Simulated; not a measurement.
# ZrPbO3 in I4/mcm, a phase reached by a soft mode: following an unstable mode, part 3 of 3

Aim: this structure of ZrPbO3 in I4/mcm, a phase reached by a soft mode is to be tested for unstable modes, and one is followed downhill.

DFT LDA, scalar-relativistic, plane waves, PAW; PAW set soft_1.

So far. Step 5 (Energy along the mode, all amplitudes (two of the runs …): The lowest of the steps tried is at 0.22 Å, 3.35 meV/atom below the parent; the bottom of the well need not coincide with a step. Step 7 (The new phase in its own primitive cell): The largest force component left is 0.39 meV/Å and the pressure is -0.002 GPa, within the tolerances set. The cell now holds 13.60 Å³/atom.

The structure was built from a prototype and need not be the compound's stable phase.

## Step 8: Modes of the new phase

A relaxed structure may still be a saddle point, so its zone-centre modes are computed. The response to a homogeneous field gives the Born charges and the dielectric tensor.

File input.yaml:

```yaml
crystal:
  lattice:
    - [4.9866361809, -2.886867273, 0.0]
    - [4.9866361809, 2.886867273, 0.0]
    - [-3.2374437189, 0.0, 4.7241637679]
  atoms:
    - { symbol: Pb, position: [0.7600287795, 0.2399712205, 0.75] }
    - { symbol: Pb, position: [0.2399712205, 0.7600287795, 0.25] }
    - { symbol: Zr, position: [0.0, 0.5, 0.5] }
    - { symbol: Zr, position: [0.5, 0.0, 0.0] }
    - { symbol: O, position: [0.3212419549, 0.226142705, 0.3213289013] }
    - { symbol: O, position: [0.6787580451, 0.773857295, 0.6786710987] }
    - { symbol: O, position: [0.8066607245, 0.1933392755, 0.25] }
    - { symbol: O, position: [0.1933392755, 0.8066607245, 0.75] }
    - { symbol: O, position: [0.773857295, 0.6787580451, 0.1786710987] }
    - { symbol: O, position: [0.226142705, 0.3212419549, 0.8213289013] }
kpoints:
  mp_grid: { grid: [6, 6, 6] }
hamiltonian:
  xc: lda
  pseudopotentials: { kind: paw, paw: { folder: soft_1 }, xc_functional: pbe }
scf:
  occupations: { method: fixed }
output:
  eigenvalues: true
phonons:
  method: dfpt
  dielectric: true
  rigid_motions: translations
```

Started as:

```sh
$ dft run input.yaml --threads 4 --pin off --max-ram 16384MiB --backend cpu --events-out ev --progress --plain --runs-dir out
```

Numbers of over 12 decimals in the logs are rounded to 6 here.

Log:

```text
[...]
Crystal: 10 atoms, lattice volume = 136.016 Å³
Basis set: ecut = 420 eV, 2693 PW (Γ), exchange–correlation on 80×80×80 points (8 copies of the dense FFT grid, shifted against one another)
Bands: 54, of which v1, the nominal top of the filled ones, is band 44 counted from 1 (43 counted from 0)
Symmetry: 4 space group operations
k-points: 112 of 216 (irreducible under 1 space group operation, time reversal used)
[...]
SCF iter   1: F=—  HF=-34707.235157 eV  |F-HF|=—  |Δ(HF+E_count)|=         —  Δρ=5.36e-2  dr2=6.32e0  ethr=3.10e-3  ⟨swp⟩=4.9  Hψ=19388  notcnv=0  defer=791
[...]
SCF iter  11: F=-34705.025812 eV  HF=-34705.025812 eV  |F-HF|=3.64e-11  |Δ(HF+E_count)|=  1.16e-10  Δρ=2.09e-7  dr2=5.70e-11  ethr=1.00e-12  ⟨swp⟩=15.1  Hψ=41375  notcnv=0
SCF 1 converged in 11 iterations: F = -34705.025812 eV  dr2 = 5.70e-11
[...]
NSCF: frozen V_eff on 3 k-points
[...]
Bands: 45, of which v1, the nominal top of the filled ones, is band 44 counted from 1 (43 counted from 0)
k-points: 63 of 216
[...]
Eigensolver: Dense (63 Hₖ)
SCF iter   1: F=—  HF=-34704.897107 eV  |F-HF|=—  |Δ(HF+E_count)|=         —  Δρ=5.38e-4  dr2=9.62e-5  ethr=1.00e-1
[...]
SCF iter   5: F=-34704.897151 eV  HF=-34704.897151 eV  |F-HF|=2.08e-8  |Δ(HF+E_count)|=   2.30e-8  Δρ=4.78e-6  dr2=2.54e-8  ethr=1.33e-10
SCF 1 converged in 5 iterations: F = -34704.897151 eV  dr2 = 2.54e-8
[...]
SCF converged after 11 iterations
Free energy (F): -34705.025812 eV
[...]
Internal energy: -34705.025812 eV  (E = F + TS)
E sigma→0 (E₀):  -34705.025812 eV
Fermi energy:    10.573446 eV
[...]
--- Band table (eV; the first three rows and the last of 112) ---
  k-point 0: bands = [... 40 lower, 9.6018, 9.6512, 9.6532, 9.8168, 13.6732, 13.6982, 13.8805, 16.2499, ... 6 higher]
  k-point 1: bands = [... 40 lower, 9.3546, 9.6116, 9.7521, 10.0001, 13.8987, 13.9305, 14.1267, 15.6945, ... 6 higher]
  k-point 2: bands = [... 40 lower, 9.1732, 9.5113, 9.5973, 9.9588, 14.0678, 14.2305, 14.6003, 14.9862, ... 6 higher]
  k-point 111: bands = [... 40 lower, 9.1607, 9.1607, 10.0292, 10.0292, 13.3988, 13.3988, 15.3792, 15.3792, ... 6 higher]
[...]
ASR residual: 1.047e-4 → 0.000e0 eV/Å²; symmetrization residual: 1.471e-5 eV/Å²
[...]
ε∞ (high-frequency dielectric tensor):
        6.553785     0.000000     0.073648
        0.000000     6.659219     0.000000
        0.073648     0.000000     6.703557
[...]
Born effective charges Z* (e; rows j = field, columns β = displacement):
    site 0:
         3.59281   -0.00000    0.35113
        -0.00000    3.61487    0.00000
         0.34900    0.00000    3.73825
    site 1:
         3.59281   -0.00000    0.35113
        -0.00000    3.61487    0.00000
         0.34900    0.00000    3.73825
    site 2:
         5.72692    0.13892    0.01642
         0.26563    6.15568    0.21435
         0.01910    0.04161    6.06659
    site 3:
         5.72692   -0.13892    0.01642
        -0.26563    6.15568   -0.21435
         0.01910   -0.04161    6.06659
    site 4:
        -2.73360    0.70403    0.34097
         0.76279   -3.55604   -0.80099
         0.36274   -0.83456   -3.32808
    site 5:
        -2.73360    0.70403    0.34097
         0.76279   -3.55604   -0.80099
         0.36274   -0.83456   -3.32808
    site 6:
        -3.85253   -0.00000   -1.04949
        -0.00000   -2.65846   -0.00000
        -1.09357   -0.00000   -3.14868
    site 7:
        -3.85253   -0.00000   -1.04949
        -0.00000   -2.65846   -0.00000
        -1.09357   -0.00000   -3.14868
    site 8:
        -2.73360   -0.70403    0.34097
        -0.76279   -3.55604    0.80099
         0.36274    0.83456   -3.32808
    site 9:
        -2.73360   -0.70403    0.34097
        -0.76279   -3.55604    0.80099
         0.36274    0.83456   -3.32808
  Z* charge neutrality: 2.288e-2 e pre-enforcement
[...]
optical modes at Γ without the LO–TO term, one row a degenerate level:
      ω (cm⁻¹)  modes    IR ((D/Å)²/amu)
        -79.17      1            37.8075
        -63.42      1             0.0000
         22.27      1            32.4106
         35.86      1             0.0000
         60.96      1             0.0000
         80.16      1            21.3280
        105.91      1             0.0000
[...]
optical modes at Γ + LO–TO along q̂ = [1.0000, 0.0000, 0.0000]:
      ω (cm⁻¹)  modes    IR ((D/Å)²/amu)
[...]
optical modes at Γ + LO–TO along q̂ = [0.0000, 1.0000, 0.0000]:
      ω (cm⁻¹)  modes    IR ((D/Å)²/amu)
[...]
optical modes at Γ + LO–TO along q̂ = [0.0000, 0.0000, 1.0000]:
      ω (cm⁻¹)  modes    IR ((D/Å)²/amu)
[...]
288.19      1             0.0000
        293.31      1             4.1157
        306.26      1             2.2995
        322.97      1             0.0000
        339.86      1             0.0000
        377.85      1            18.0396
        489.43      1            41.2095
        498.46      1            38.2390
        558.95      1             0.0000
        561.38      1             0.0000
        657.88      1           103.2035
        789.24      1             0.0000
```

It took 9.1 min on 4 threads of Arm Neoverse V1, shared host; peak memory 3.4 GiB.

This step gave:

```
sum-rule residual before enforcement                    : 1.05e-4 eV/Å²
miss of the charge sum rule                             : 0.02288 e
estimated error of the dielectric tensor                : 0.02353
estimated error of the Born charges                     : 0.02924 e
point group                                             : 2/m
highest optical mode at the zone centre (no LO-TO term) : 789.2 cm⁻¹
lowest optical zone-centre mode                         : -79.17 cm⁻¹
mean high-frequency dielectric constant                 : 6.639
largest Born charge (third of the trace)                : 5.983 e
top of the zone-centre spectrum with the field          : 789.2 cm⁻¹
```

Without the LO-TO term. Patterns of degenerate modes are one choice out of their space. Modes at Γ, with each element's share of the kinetic energy (negative means imaginary):

```csv
mode,frequency (cm⁻¹),symmetry,Pb %,Zr %,O %
1,-79.2,Bu,29,7,64
2,-63.4,Bg,37,0,63
3,0.0,acoustic,60,26,14
4,0.0,acoustic,60,26,14
5,0.0,acoustic,60,26,14
6,22.3,Bu,29,10,60
7,35.9,Bg,97,0,3
8,61.0,Ag,80,0,20
9,80.2,Au,33,18,48
10,105.9,Bg,63,0,37
11,128.7,Ag,20,0,80
12,164.2,Bu,11,52,37
13,167.7,Au,6,21,73
14,172.0,Bu,10,60,30
15,181.8,Au,0,35,64
16,193.6,Bu,0,19,81
17,265.8,Ag,0,0,100
18,271.5,Au,0,69,31
19,288.2,Bg,2,0,98
20,293.3,Au,1,85,14
21,297.1,Bu,0,92,7
22,306.3,Au,0,42,58
23,323.0,Ag,1,0,99
24,339.9,Bg,1,0,99
25,480.6,Bu,0,4,96
26,498.5,Au,0,3,97
27,515.3,Bu,0,3,97
28,559.0,Ag,0,0,100
29,561.4,Bg,0,0,100
30,789.2,Bg,0,0,100
```

Optical modes at the zone centre, without and with the macroscopic field of the longitudinal modes; each column is sorted by frequency, so a row need not hold one and the same mode. Modes with and without the field, by row:

```csv
rank among optical modes,no field (cm⁻¹),"q along (1, 0, 0) (cm⁻¹)","q along (0, 1, 0) (cm⁻¹)","q along (0, 0, 1) (cm⁻¹)"
1,-79.2,-63.4,-79.2,-78.9
2,-63.4,15,-63.4,-63.4
3,22.3,35.9,22.3,35.9
4,35.9,61,35.9,61
5,61,80.2,61,80.2
6,80.2,102.9,105.9,105.9
7,105.9,105.9,112.1,108.1
8,128.7,128.7,128.7,128.7
9,164.2,166.2,164.2,167.7
10,167.7,167.7,168.6,168.6
11,172,181.8,172,178.3
12,181.8,193.5,193.6,181.8
13,193.6,265.8,265.8,265.8
14,265.8,271.5,270.6,271.5
15,271.5,288.2,283.1,280.5
16,288.2,293.3,288.2,288.2
17,293.3,296.9,297.1,293.3
18,297.1,306.3,303.2,306.3
19,306.3,323,323,323
20,323,329,339.9,339.9
21,339.9,339.9,378.4,377.9
22,480.6,498.5,480.6,489.4
23,498.5,506.5,515.3,498.5
24,515.3,559,559,559
25,559,561.4,561.4,561.4
26,561.4,642.2,654.6,657.9
27,789.2,789.2,789.2,789.2
```

Born charge (rows field, columns displacement) (e), principal values of the symmetric part by kind of site:

```csv
atom,atoms with these values,low,middle,high,mean
Pb1,2,3.31,3.61,4.02,3.65
Zr3,2,5.64,6.00,6.30,5.98
O5,4,-4.60,-2.73,-2.28,-3.21
O7,2,-4.63,-2.66,-2.37,-3.22
```

In full for O5:

```
-2.73  0.70  0.34
 0.76 -3.56 -0.80
 0.36 -0.83 -3.33
```

High-frequency dielectric tensor:

```
6.55 0.00 0.07
0.00 6.66 0.00
0.07 0.00 6.70
```

Transverse modes; imaginary modes are left out. Infrared lines, with heights relative to the strongest:

```csv
position (cm⁻¹),label,relative intensity
22,Bu,61
36,Bg,0.0
61,Ag,0.0
80,Au,40
106,Bg,0.0
129,Ag,0.0
164,Bu,35
168,Au,6.5
172,Bu,56
182,Au,100
194,Bu,54
266,Ag,0.0
272,Au,0.6
288,Bg,0.0
293,Au,7.8
297,Bu,14
306,Au,4.4
323,Ag,0.0
340,Bg,0.0
481,Bu,78
498,Au,72
515,Bu,74
559,Ag,0.0
561,Bg,0.0
789,Bg,0.0
```

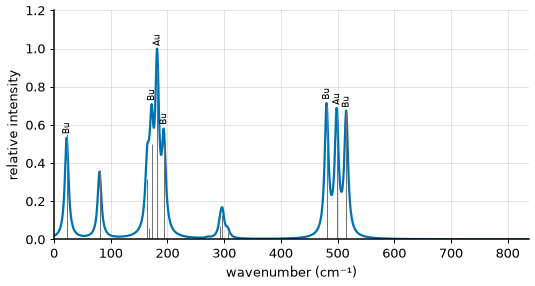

The infrared spectrum, broadened with Lorentzians of width 8 cm⁻¹; bars mark the lines.

Before it was imposed, the acoustic sum rule was missed by 1.0e-4 eV/Å² and the charge sum rule by 0.023 e. Small misses are needed for a sound result but don't prove that mesh and cutoff are converged. The lowest optical mode is imaginary, 79.2i cm⁻¹, so the energy falls along it.

## Step 9: Summary of results

```json
{"unstable mode of the parent": "q = (0, 0, 0), 101i cm⁻¹", "depth at the lowest point sampled": "3.35 meV/atom", "largest atomic shift at that point": "0.22 Å", "space group reached (within 0.01 Å)": "C2/c", "energy gained over the parent (first relaxation, on the mesh of the frozen mode)": "6.56 meV/atom", "volume per atom, phase reached": "13.6 Å³", "gap on the k-mesh, phase reached": "2.40 eV", "lowest optical zone-centre mode, phase reached": "-79.2 cm⁻¹", "highest optical mode at the zone centre (no LO-TO term), phase reached": "789 cm⁻¹"}
```

What this shows: Along this mode the structure falls into C2/c, 6.56 meV/atom below the parent. At the parent's cell the well is 3.352 meV/atom deep on the steps tried, with its lowest point at a shift of 0.22 Å. Relaxing atoms and cell changes the gain by +3.21 meV/atom against the lowest step (energies at zero smearing). The new phase still has an imaginary mode at the zone centre of its cell, so it is a saddle point on the way to a lower structure. Of the 2 patterns followed to their end from this parent, this one ends 3.25 meV/atom above the lowest, Imma. Each path keeps the symmetry of its pattern, so a lower phase may lie along a pattern not tried. Spin-orbit coupling is left out, which can matter for the heavy elements here. The PAW files were made for PBE and serve the other functionals too. The starting cell was built on a prototype and not taken from a measurement, so the phase need not exist.

[Logs are printed without paths, hosts, clocks, repeated set-up lines and the standing remarks that a program may print on its own settings, such as how far it seeks lower states.]

[Hosts, paths, dates, database ids (printed as entryN), source tags and the programs' standing remarks are cut or masked in the printed files.]
